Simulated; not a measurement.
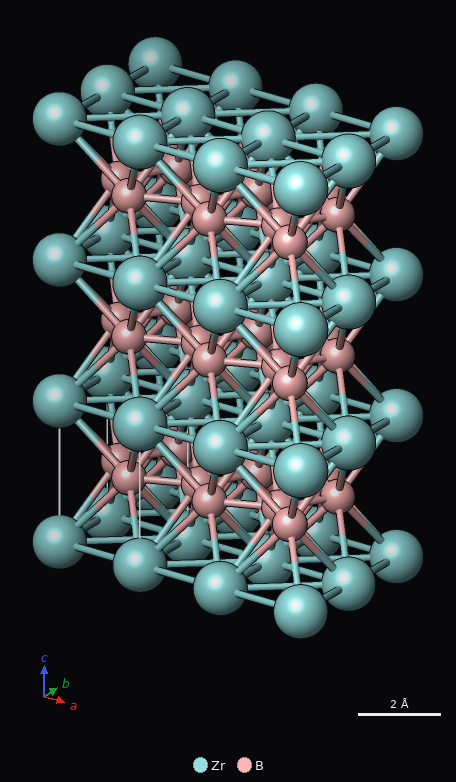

Figure 1. The structure as given in the input (ball-and-stick view of the cell of the calculation, repeated 3 × 2 × 3, seen slightly off an axis). Near neighbours in the crystal (not all of them lie inside the picture): Zr has 12 B at 2.55 Å and 6 Zr at 3.17 Å; B has 3 B at 1.83 Å and 6 Zr at 2.55 Å.

**Single-point calculation of ZrB$_{2}$**

ZrB$_{2}$ (3 atoms in the cell), computed with DFT, r2SCAN, plane waves, PAW, no spin polarisation.

The structure was built on a prototype by a generator; it need not be a known phase.

## The input
```yaml
crystal:
  lattice:
    - [3.170958102715, -2.886750187723e-11, 0.0]
    - [-1.585479051332, 2.746130271302, 0.0]
    - [0.0, 0.0, 3.5427929303]
  atoms:
    - { symbol: Zr, position: [0.0, 0.0, 0.0] }
    - { symbol: B, position: [0.3333333333333, 0.6666666666667, 0.5] }
    - { symbol: B, position: [0.6666666666667, 0.3333333333333, 0.5] }
basis:
  ecutwfc: 420
  ecutrho_ratio: 4
kpoints:
  mp_grid: { grid: [12, 12, 10], shift: [0.5, 0.5, 0.5] }
hamiltonian:
  xc: r2scan
scf:
  occupations: { method: gaussian, width: 0.05 }
output:
  forces: true
  stress: true
  write_density: true
  write_potential: true
  elf: true
  volumetric_format: npy
```

Run on 2 threads of Arm Neoverse N1, 24 GiB of memory available, shared host.

Launch command:
```bash
dft run input.yaml --threads 2 --pin off --max-ram 2662MiB --backend cpu --events-out ev --progress --plain --runs-dir out
```

## The program's output
```
Warning: basis.ecutwfc = 420 eV is below the records' recommended 500 eV, and the density's cutoff is lower with it unless basis.ecutrho_ratio is high enough to keep the records' density cutoff: compare with a run at a higher cutoff
Warning: basis.ecutrho_ratio = 4 (ecutrho = 1680 eV) is below the records' recommended 2000 eV
Warning: crystal.symmetry: narrowed to the stabiliser of the k-point mesh — unitary ops 24 → 8; excluded 16 operations that carry a point of the 12×12×10 mesh (shift [0.5, 0.5, 0.5]) off the mesh (the run samples exactly the mesh kpoints.mp_grid names, as under crystal.symmetry.detect: false, and its converged state has the mesh's symmetry, not the crystal's; ε∞, the Born charges and the force constants of a linear response (`dielectric:` by the response, `phonons.method: dfpt`) are averaged over those of the crystal's operations that the state keeps within a tolerance, where `mesh_tensors`, `unaveraged_element` or `gamma_mean_max_change_ev_ang2` stands beside them; a row that `dielectric.field_direction` solves alone is averaged likewise, with nothing beside; a Γ-centred mesh of equal divisions is mapped onto itself by every operation and keeps the whole group, as does a half-shifted one under kpoints.further_shifts: images)
Engine: dft, aarch64-unknown-linux-gnu
Pseudopotentials: kind: paw
Pseudopotential: Zr, paw, valence charge 12, recommended cutoff 500 eV (meta_gga), Zr.paw
Pseudopotential: B, paw, valence charge 3, recommended cutoff 500 eV (meta_gga), B.paw
Functional definition: r2SCAN
  parameter k0 = 0.174
  parameter k1 = 0.065
  parameter a1 = 4.9479
  exchange = r2scan_x(k0 = k0, k1 = k1, a1 = a1)
  correlation = r2scan_c
Crystal: 3 atoms, lattice volume = 30.850 Å³
Basis set: ecut = 420 eV, 575 PW (Γ), exchange–correlation on 96×96×96 points (64 copies of the dense FFT grid, shifted against one another)
Bands: 13, of which v1, the nominal top of the filled ones, is band 9 counted from 1 (8 counted from 0)
Symmetry: 8 space group operations
k-points: 210 of 1440
Non-local potential: Zr, projectors of the file, l = 0: 3, l = 1: 2, l = 2: 2, l = 3: 2
Non-local potential: B, projectors of the file, l = 0: 2, l = 1: 2, l = 2: 1
PAW form: soft (Blöchl's): semilocal exchange-correlation on the pseudo side does not see the compensation charge
PAW frozen core: Zr, regenerated for the run's functional (the file was generated under x = pbe(κ = 0.804, μ = 0.2195149727645171), c = pbe(β = 0.06672455060314922))
PAW frozen core: B, regenerated for the run's functional (the file was generated under x = pbe(κ = 0.804, μ = 0.2195149727645171), c = pbe(β = 0.06672455060314922))
PAW one-centre angular grid: Zr, 590 points (default); XC on 160 Gauss nodes
PAW one-centre angular grid: B, 302 points (default); XC on 160 Gauss nodes
Initial density: superposition of atomic densities (neutral atoms: chi_scale 0, normalization atom), corrected by the library's trained network
Initial wavefunctions: pseudopotential atomic-orbital guess
Functional: x = r2scan, c = r2scan; τ floored in thin density (d = 2e-4 eV/Å³)
SCF iter   1: F=—  HF=-4511.246422 eV  |F-HF|=—  |Δ(HF+E_count)|=         —  Δρ=5.97e-3  dr2=6.69e-3  dr2_τ=2.38e-1  ethr=1.77e-3  ⟨swp⟩=5.8  Hψ=14581  notcnv=0
preconditioner: auto → none  [insulator: Δε(μ)=0.090 eV  Ē_g=9.421 eV  σ=0.050 eV  W_gap=0.79  n_scr=8 (ndim 8)  ℏωp=21.1 eV  f_vac=0.000  D(μ)=0.17/eV (n_scr^D=0)  ε∞_Penn≈6.0]
SCF iter   2: F=—  HF=-4511.321059 eV  |F-HF|=—  |Δ(HF+E_count)|=   7.46e-2  Δρ=3.48e-3  dr2=1.52e-3  dr2_τ=2.04e-4  ethr=3.71e-5  ⟨swp⟩=2.0  Hψ=7136  notcnv=0  defer=4
SCF iter   3: F=—  HF=-4511.322027 eV  |F-HF|=—  |Δ(HF+E_count)|=   9.68e-4  Δρ=5.81e-4  dr2=6.68e-5  dr2_τ=2.04e-5  ethr=8.43e-6  ⟨swp⟩=2.5  Hψ=4300  notcnv=0  defer=4
SCF iter   4: F=—  HF=-4511.322069 eV  |F-HF|=—  |Δ(HF+E_count)|=   4.22e-5  Δρ=1.99e-4  dr2=2.69e-5  dr2_τ=2.20e-6  ethr=3.71e-7  ⟨swp⟩=2.0  Hψ=4368  notcnv=0  defer=4
SCF iter   5: F=—  HF=-4511.322061 eV  |F-HF|=—  |Δ(HF+E_count)|=   7.90e-6  Δρ=5.75e-5  dr2=4.96e-7  dr2_τ=5.07e-8  ethr=1.50e-7  ⟨swp⟩=2.0  Hψ=3764  notcnv=0  defer=4
SCF iter   6: F=-4511.322062 eV  HF=-4511.322062 eV  |F-HF|=2.29e-8  |Δ(HF+E_count)|=   1.17e-6  Δρ=1.26e-5  dr2=4.04e-8  dr2_τ=4.53e-9  ethr=5.56e-10  ⟨swp⟩=9.6  Hψ=19621  notcnv=0
SCF 1 converged in 6 iterations: F = -4511.322062 eV  dr2 = 4.04e-8
  greatest PAW one-centre occupation: 0.990 electrons in one spin orbital (limit 2), on the Zr atom at site 0 (counted from 0), in its partial waves of l = 1
```

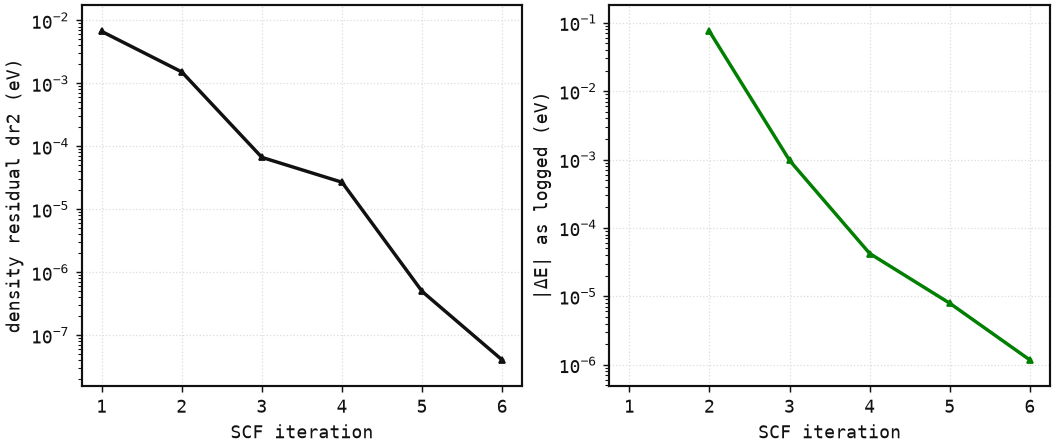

Figure 2. Convergence of the self-consistent field: density residual dr2 and size of the energy change against the SCF iteration. The residual falls at every step.

```
SCF converged after 6 iterations
Free energy (F): -4511.322062 eV
Harris-Foulkes:  -4511.322062 eV  (|F-HF|=2.29e-8)
Internal energy: -4511.321864 eV  (E = F + TS)
E sigma→0 (E₀):  -4511.321963 eV
Entropy (-TS):   -0.000198 eV (-0.066 meV/atom)
Fermi energy:    15.918088 eV
--- Per-component energies (eV) ---
  E_band       = -37.990651
  E_kinetic    = 433.838670
  E_local      = -555.594510  (includes V_loc(G=0)·N_el)
  E_nonlocal   = 99.633847
  E_hartree    = 175.517230
  E_xc         = -221.099170
  E_vxc        = -297.127851  (∫ρ·V_xc dr)
  E_paw        = -3130.732678  (= ΣΔE_a)
  E_vpaw       = -86.073213  (= ΣTr[D̂ρ^β])
  E_aug_tail   = 0.000017  (compensation charges beyond the density's cutoff)
  E_vtau       = 16.295066  (kinetic-family band-sum trace: ∫τ·v_τ [+ j·A + Jᵃ·Aᵃ] dr)
  E_ewald      = -1312.683644
  E_core_change = -0.201626  (= ΣΔE_core)
  E_smearing   = -0.000198  (= −TS)
  E_closure    = 0.000000  (closes the sum)
  Σ components = -4511.322062   (vs F -4511.322062, Δ=0.00e0)
--- Forces (eV/Å), atoms counted from 1 ---
  atom   1  Zr     0.00000000    -0.00000000     0.00000000
  atom   2  B     -0.00107517     0.00062075     0.00000000
  atom   3  B      0.00107517    -0.00062075    -0.00000000
  max |Σ_I F_I| component: 2.78e-17 eV/Å
--- Stress (GPa, compression-positive) ---
       -0.502186       0.038079      -0.000000
        0.038079      -0.458216      -0.000000
       -0.000000      -0.000000       0.886415
  P = ⅓ Tr σ = -0.0247 GPa (-0.247 kbar)
--- Band table (eV; the first three rows and the last of 210) ---
  k-point 0: bands = ["-34.5534", "-12.0531", "-11.5303", "-11.4915", "2.3768", "12.6459", "12.7733", "13.1049", "13.7509", "18.9587", "19.1942", "19.8168", "20.0379"]
  k-point 1: bands = ["-34.5499", "-12.1230", "-11.5249", "-11.4866", "2.6630", "11.5067", "12.9405", "13.2623", "14.7764", "17.9046", "18.2145", "19.5968", "19.8931"]
  k-point 2: bands = ["-34.5441", "-12.2335", "-11.5163", "-11.4787", "3.1734", "10.3702", "13.2519", "13.5486", "15.7335", "17.0329", "17.4925", "18.7224", "19.0756"]
  k-point 209: bands = ["-34.4203", "-12.3785", "-12.1597", "-11.6560", "5.1923", "8.3102", "11.0437", "11.5512", "13.5203", "19.1755", "20.5748", "21.1837", "22.3876"]
```

## File rho_z.tsv
```
# z_ang	rho[e/angstrom^3]
# format = dft-planar-average/11
# lattice	3.170958103	-0.000000000	0.000000000
# lattice	-1.585479051	2.746130271	0.000000000
# lattice	0.000000000	0.000000000	3.542792930
# sites	3
# site	40	0.000000000	0.000000000	0.000000000
# site	5	0.000000000	1.830753514	1.771396465
# site	5	1.585479051	0.915376757	1.771396465
0.000000	9.961891e-1
0.147616	9.766114e-1
0.295233	9.019323e-1
0.442849	7.602253e-1
0.590465	5.879942e-1
0.738082	4.482398e-1
0.885698	3.776149e-1
1.033315	3.717438e-1
1.180931	4.048510e-1
1.328547	4.487341e-1
1.476164	4.815173e-1
1.623780	4.952379e-1
1.771396	4.975761e-1
1.919013	4.952379e-1
2.066629	4.815173e-1
2.214246	4.487341e-1
2.361862	4.048510e-1
2.509478	3.717438e-1
2.657095	3.776149e-1
2.804711	4.482398e-1
2.952327	5.879942e-1
3.099944	7.602253e-1
3.247560	9.019323e-1
3.395177	9.766114e-1
```

## File v_z.tsv
```
# z_ang	v_es[eV]	v_tot[eV]
# format = dft-planar-average/11
# xc	r2scan
# density_cutoff_ev	1680
# datasets	Zr=:simpson_from_first_knot:soft:shift=0	B=:simpson_from_first_knot:soft:shift=0
# lattice	3.170958103	-0.000000000	0.000000000
# lattice	-1.585479051	2.746130271	0.000000000
# lattice	0.000000000	0.000000000	3.542792930
# sites	3
# site	40	0.000000000	0.000000000	0.000000000
# site	5	0.000000000	1.830753514	1.771396465
# site	5	1.585479051	0.915376757	1.771396465
0.000000	-2.979194e0	-1.759022e1
0.147616	-2.267024e0	-1.680474e1
0.295233	-2.566853e-1	-1.456711e1
0.442849	2.714830e0	-1.109847e1
0.590465	6.093343e0	-6.968128e0
0.738082	9.112768e0	-3.316815e0
0.885698	1.103477e1	-1.043690e0
1.033315	1.153508e1	-7.278713e-1
1.180931	1.020222e1	-2.671737e0
1.328547	7.124067e0	-6.057264e0
1.476164	3.518580e0	-9.883965e0
1.623780	7.853691e-1	-1.288801e1
1.771396	-2.098498e-1	-1.394165e1
1.919013	7.853691e-1	-1.288801e1
2.066629	3.518580e0	-9.883965e0
2.214246	7.124067e0	-6.057264e0
2.361862	1.020222e1	-2.671737e0
2.509478	1.153508e1	-7.278713e-1
2.657095	1.103477e1	-1.043690e0
2.804711	9.112768e0	-3.316815e0
2.952327	6.093343e0	-6.968128e0
3.099944	2.714830e0	-1.109847e1
3.247560	-2.566853e-1	-1.456711e1
3.395177	-2.267024e0	-1.680474e1
```

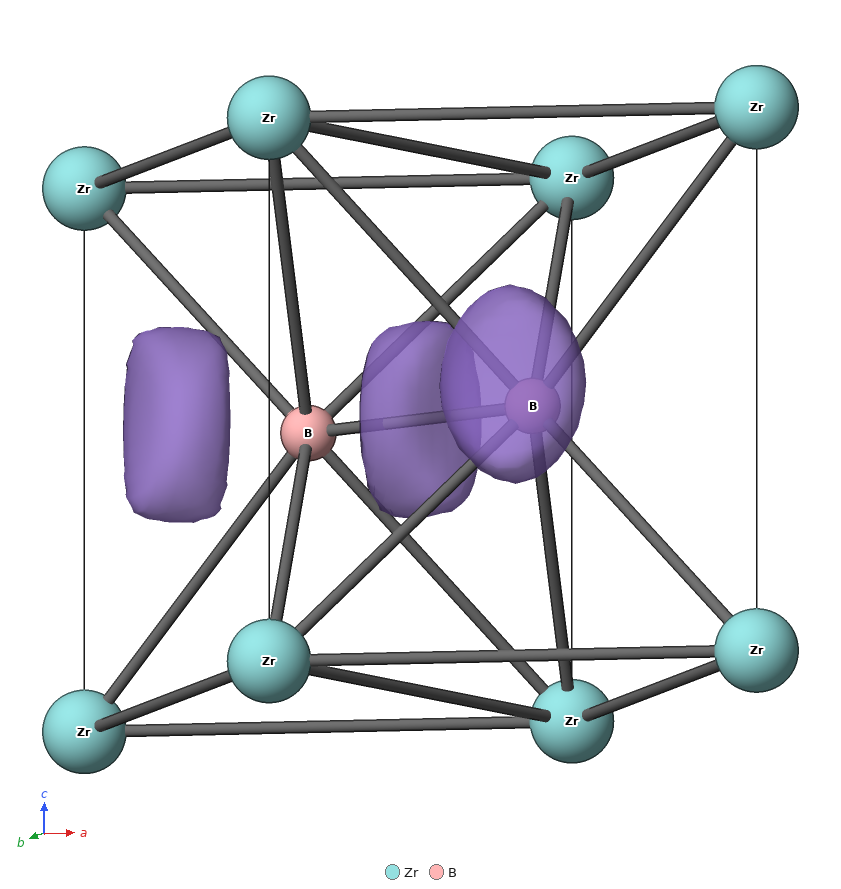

Figure 3. Isosurface of the electron localisation function at 0.75 (purple), seen at an oblique angle. Core shells and regions of very low density are left out. Sticks mark near contacts. The outline is the cell set on symmetry axes. The ELF exceeds this value in three regions between bonded B–B atoms (shared pairs), counted in one cell of 3 atoms. Along the contacts the grid gives the following. B–B (1.83 Å): the ELF peaks at about 0.85 between the atoms, which marks a shared electron pair. Zr–B (2.55 Å): the ELF is about 0.15 at the midpoint. In a PAW calculation such maps are meaningful between the atoms, not at the nuclei.

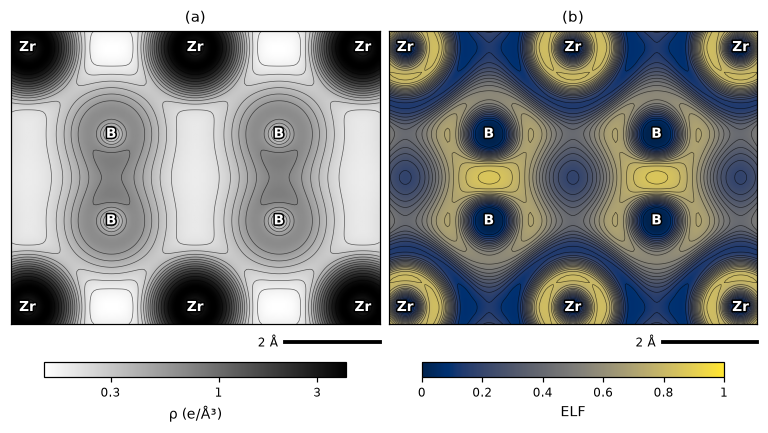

Figure 4. (a) valence electron density; (b) ELF on the (110) plane of the conventional cell. Atoms in the plane: Zr and B. Zr–B (2.55 Å): ρ at the midpoint is about 0.3 e/Å³; the ELF is about 0.15 at the midpoint. Away from the nuclei the density in this plane falls to 0.14 e/Å³ at its lowest. The strong features right at Zr lie inside the PAW spheres (semicore, d or f shells) and say nothing about bonding.

## Summary

```tsv
quantity	value
outcome	converged
space group (tolerance 0.01 Å)	P6/mmm (191)
electrons treated	18
free energy	−4511.3221 eV
Fermi energy	15.918 eV
pressure	−0.02 GPa
largest force (length of the vector)	0.001 eV/Å
wall time	9.1 s (CPU time 18 s)
peak memory	0.43 GiB
```

## Notes

Settings chosen away from the usual ones: basis.ecutrho_ratio = 4, hamiltonian.xc = "r2scan", kpoints.mp_grid.shift = [0.5, 0.5, 0.5]. Warnings of the run: the cutoff is below the recommended one; the k-point mesh lowers the symmetry that the run can use.
